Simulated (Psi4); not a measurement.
# HF/def2-TZVP run of HNO2 (nitrous acid)

What is the vertical singlet–triplet gap of HNO2 (nitrous acid) at HF/def2-TZVP? The job is set up through a Python script.

Program for the calculation: Psi4 1.11.

2 further runs of the same task are left out: 2 set aside as unsound or not needed.

### 1 Starting point

HNO2 has 4 atoms, charge 0, and is taken as a singlet. SMILES: `O=NO`. The shape is that of a PBE0-D4/def2-TZVP optimisation.

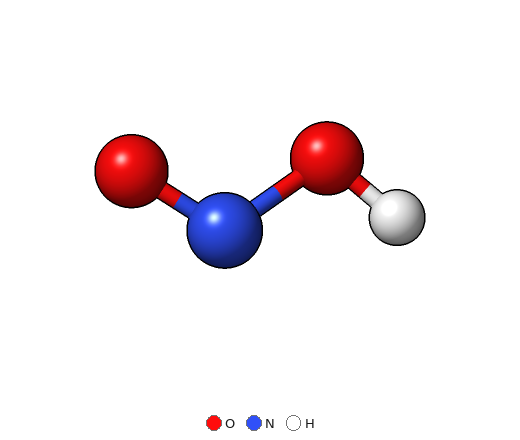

The structure, seen from a chosen angle (oxygen red, nitrogen blue, hydrogen white).

### 2 Energy and gradient at HF/def2-TZVP

Input file calc.py:

```python
import psi4

psi4.set_memory('2200 MB')
psi4.set_num_threads(1)
psi4.core.set_output_file('output.dat', False)

mol = psi4.geometry("""
0 1
O
N 1 1.161832
O 2 1.397344 1 111.21317
H 3 0.966964 2 102.94714 1 -179.99954
units angstrom
symmetry c1
no_reorient
no_com
""")

psi4.set_options({
    'basis': 'def2-TZVP',
    'reference': 'rhf',
    'puream': True,
    'e_convergence': 1e-09,
    'd_convergence': 1e-08,
    'scf_type': 'pk',
})

energy_value, wavefunction = psi4.gradient("scf", molecule=mol, return_wfn=True)
psi4.oeprop(wavefunction, "LOWDIN_CHARGES", "MAYER_INDICES", "DIPOLE", title="SCF")
print('gradient / Eh bohr^-1')
print(energy_value.np.round(6))
print(f'energy = {wavefunction.energy():.10f} Eh')
```

Command:

```bash
$ python calc.py
```

output.dat:

```text
[...]
  Running in c1 symmetry.
[...]
  Nuclear repulsion =   70.553842733115431
[...]
  Multiplicity = 1
[...]
  Nalpha       = 12
  Nbeta        = 12
[...]
    Number of basis functions: 99
[...]
   @RHF iter   1:  -204.64049768182116   -6.63826e-01   4.90289e-03 DIIS/ADIIS
[...]
   @RHF iter  13:  -204.73275171466724   -8.38440e-12   4.15452e-09 DIIS
[...]
    Orbital Energies [Eh]
    ---------------------
    Doubly Occupied:
       1A    -20.654123     2A    -20.638655     3A    -15.788624
       4A     -1.614108     5A     -1.410181     6A     -0.944400
       7A     -0.791969     8A     -0.732895     9A     -0.689542
      10A     -0.623014    11A     -0.528162    12A     -0.456688
[...]
  @RHF Final Energy:  -204.73275171466724
   => Energetics <=
    Nuclear Repulsion Energy =             70.5538427331154310
    One-Electron Energy =                -420.8284624727060645
    Two-Electron Energy =                 145.5418680249234171
    Total Energy =                       -204.7327517146672449
[...]
  -Total Gradient:
     Atom            X                  Y                   Z
    ------   -----------------  -----------------  -----------------
       1       -0.000000113996     0.001313811156    -0.056221509086
       2        0.000000112065     0.030746057073     0.044739080897
       3        0.000000310378    -0.038069917578    -0.009899169388
       4       -0.000000308447     0.006010049349     0.021381597578
[...]
 Multipole Moments:
 ------------------------------------------------------------------------------------
     Multipole            Electronic (a.u.)      Nuclear  (a.u.)        Total (a.u.)
 ------------------------------------------------------------------------------------
 L = 1.  Multiply by 2.5417464519 to convert [e a0] to [Debye]
 Dipole X            :          0.0000016           -0.0000069           -0.0000054
 Dipole Y            :          0.6802716           -0.6550151            0.0252565
 Dipole Z            :         -0.6055656            1.5491681            0.9436025
 Magnitude           :                                                    0.9439404
[...]
```

The script printed:

```text
gradient / Eh bohr^-1
[[-0.        0.001314 -0.056222]
 [ 0.        0.030746  0.044739]
 [ 0.       -0.03807  -0.009899]
 [-0.        0.00601   0.021382]]
energy = -204.7327517147 Eh
```

Wall time 6.9 s (1 thread of AMD EPYC 7R43 (Zen 3), shared host); peak memory 0.37 GiB.

### 3 The triplet: the energy at UHF/def2-TZVP

Input file run.py:

```python
import psi4

psi4.set_memory('2200 MB')
psi4.set_num_threads(1)
psi4.core.set_output_file('psi4.out', False)

geom = psi4.geometry("""
0 3
O
N 1 1.161832
O 2 1.397344 1 111.21317
H 3 0.966964 2 102.94714 1 -179.99954
symmetry c1
no_reorient
no_com
""")

options = {'reference': 'uhf', 'puream': True, 'e_convergence': 1e-09, 'd_convergence': 1e-08, 'scf_type': 'pk', 'maxiter': 100}
psi4.set_options(options)

result, w = psi4.energy('scf/def2-TZVP', return_wfn=True)
psi4.oeprop(w, 'QUADRUPOLE', 'MULLIKEN_CHARGES', 'DIPOLE')
print('E =', round(result, 9))
for k, v in sorted(psi4.core.scalar_variables().items()):
    print(f'{k:45s} {v:18.10f}')
```

Command:

```bash
$ python run.py
```

psi4.out:

```text
[...]
  Running in c1 symmetry.
[...]
  Nuclear repulsion =   70.553842733115431
[...]
  Multiplicity = 3
[...]
  Nalpha       = 13
  Nbeta        = 11
[...]
    Number of basis functions: 99
[...]
   @UHF iter   1:  -204.56869577720909   -5.92024e-01   4.59338e-03 DIIS/ADIIS
[...]
   @UHF iter  20:  -204.67680638974736   -2.27374e-12   5.32593e-09 DIIS
[...]
   @S^2 Observed:                2.047294773E+00
[...]
    Orbital Energies [Eh]
    ---------------------
    Alpha Occupied:
       1A    -20.689750     2A    -20.651254     3A    -15.710186
       4A     -1.649824     5A     -1.436344     6A     -1.000888
       7A     -0.825557     8A     -0.802652     9A     -0.755424
      10A     -0.661791    11A     -0.603915    12A     -0.516545
      13A     -0.394623
    Alpha Virtual:
      14A      0.131550    15A      0.308892    16A      0.329826
      17A      0.444882    18A      0.453136    19A      0.481973
      20A      0.527542    21A      0.568600    22A      0.572880
      23A      0.609604    24A      0.620126    25A      0.674546
[...]
  @UHF Final Energy:  -204.67680638974736
   => Energetics <=
    Nuclear Repulsion Energy =             70.5538427331154310
    One-Electron Energy =                -420.9288661831423610
    Two-Electron Energy =                 145.6982170602795463
    Total Energy =                       -204.6768063897473553
  UHF NO Occupations:
  HONO-2 :   11  A 1.9848070
  HONO-1 :   12  A 1.0000000
[...]
 Multipole Moments:
 ------------------------------------------------------------------------------------
     Multipole            Electronic (a.u.)      Nuclear  (a.u.)        Total (a.u.)
 ------------------------------------------------------------------------------------
 L = 1.  Multiply by 2.5417464519 to convert [e a0] to [Debye]
 Dipole X            :          0.0000016           -0.0000069           -0.0000054
 Dipole Y            :          0.5915142           -0.6550151           -0.0635009
 Dipole Z            :         -0.7450060            1.5491681            0.8041621
 Magnitude           :                                                    0.8066654
 L = 2.  Multiply by 1.3450342976 to convert [e a0^2] to [Debye ang]
 Quadrupole XX       :        -12.4225602            0.0000000          -12.4225602
 Quadrupole XY       :         -0.0000108            0.0000186            0.0000078
[...]
  Mulliken Charges: (a.u.)
   Center  Symbol    Alpha    Beta     Spin     Total
       1     O     4.56126  3.58806  0.97320 -0.14932
       2     N     3.81950  3.02601  0.79348  0.15449
       3     O     4.30556  4.05942  0.24614 -0.36498
       4     H     0.31368  0.32650 -0.01282  0.35981
   Total alpha = 13.00000, Total beta = 11.00000, Total charge = -0.00000
```

Standard output:

```text
E = -204.67680639
CURRENT ENERGY                                   -204.6768063897
CURRENT REFERENCE ENERGY                         -204.6768063897
DD SOLVATION ENERGY                                 0.0000000000
HF KINETIC ENERGY                                 204.8415655636
HF POTENTIAL ENERGY                              -409.5183719533
HF TOTAL ENERGY                                  -204.6768063897
HF VIRIAL RATIO                                     1.9991956751
NUCLEAR REPULSION ENERGY                           70.5538427331
ONE-ELECTRON ENERGY                              -420.9288661831
PCM POLARIZATION ENERGY                             0.0000000000
PE ENERGY                                           0.0000000000
SCF ITERATION ENERGY                             -204.6768063897
SCF ITERATIONS                                     20.0000000000
SCF TOTAL ENERGY                                 -204.6768063897
TWO-ELECTRON ENERGY                               145.6982170603
```

Run time: 3.9 s. Hardware: 1 thread of AMD EPYC 7R43 (Zen 3), shared host; peak memory 0.37 GiB.

### 4 Summary of results

Level: HF/def2-TZVP.

```
                                        quantity          value
                           singlet: total energy  -204.73275 Eh
                          singlet: dipole moment         2.40 D
                            singlet: HOMO energy      -12.43 eV
                            singlet: LUMO energy        2.73 eV
                          singlet: HOMO–LUMO gap       15.16 eV
               singlet: largest force on an atom     2.892 eV/Å
                           triplet: total energy  -204.67681 Eh
                          triplet: dipole moment         2.05 D
     triplet: HOMO energy (highest over α and β)      -10.74 eV
      triplet: LUMO energy (lowest over α and β)        1.12 eV
                                   triplet: ⟨S²⟩          2.047
vertical energy of the triplet above the singlet       1.522 eV
```

At this shape the triplet lies 1.52 eV (35 kcal/mol) above the singlet. The largest force (singlet) is 2.89 eV/Å: the shape isn't a stationary point for this species at this level. Mulliken charges (triplet) run from -0.36 on O3 to +0.36 on H4.
